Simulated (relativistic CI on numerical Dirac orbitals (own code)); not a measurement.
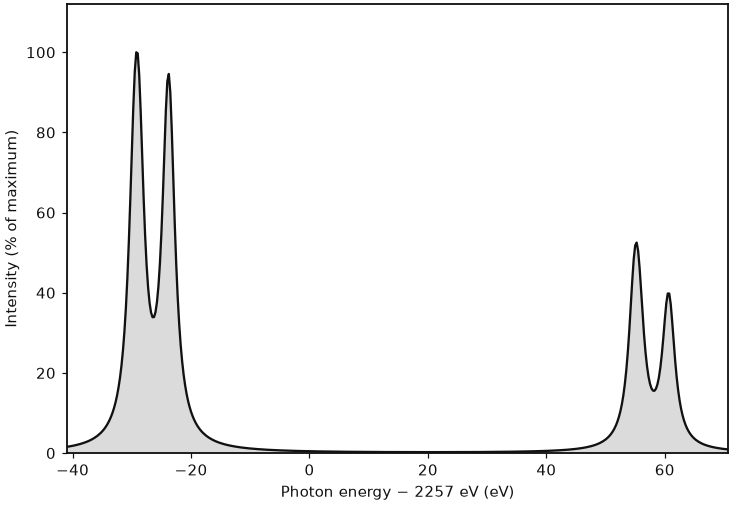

L₂,₃ X-ray absorption of Zr V (Zr⁴⁺), [Kr], in a field of D4h symmetry with 10Dq = 40,250, Ds = 640, Dt = −680 cm⁻¹. Multiplet model: relativistic Dirac–Coulomb–Breit theory, one configuration a step, Slater integrals scaled by 0.7, 300 K, Voigt broadening (Lorentzian 2.4 eV, Gaussian 0.5 eV full widths), computed with a radial Dirac CI code.

**Give the peaks, the centroid and the ground-state spin.**

The main maxima lie at 2227.9 eV (100), 2233.2 eV (95), 2312.2 eV (53) and 2317.6 eV (40), heights in % of the largest; the centroid is at 2257.4 eV. The lower edge holds 0.68 of the intensity (branching ratio, edges parted at 2272 eV), and the core spin-orbit splitting of the orbitals is 87.6 eV. The ground state has S = 0.00.

Caveat: free-ion energies, so absolute edge positions are off by a few eV from solids.
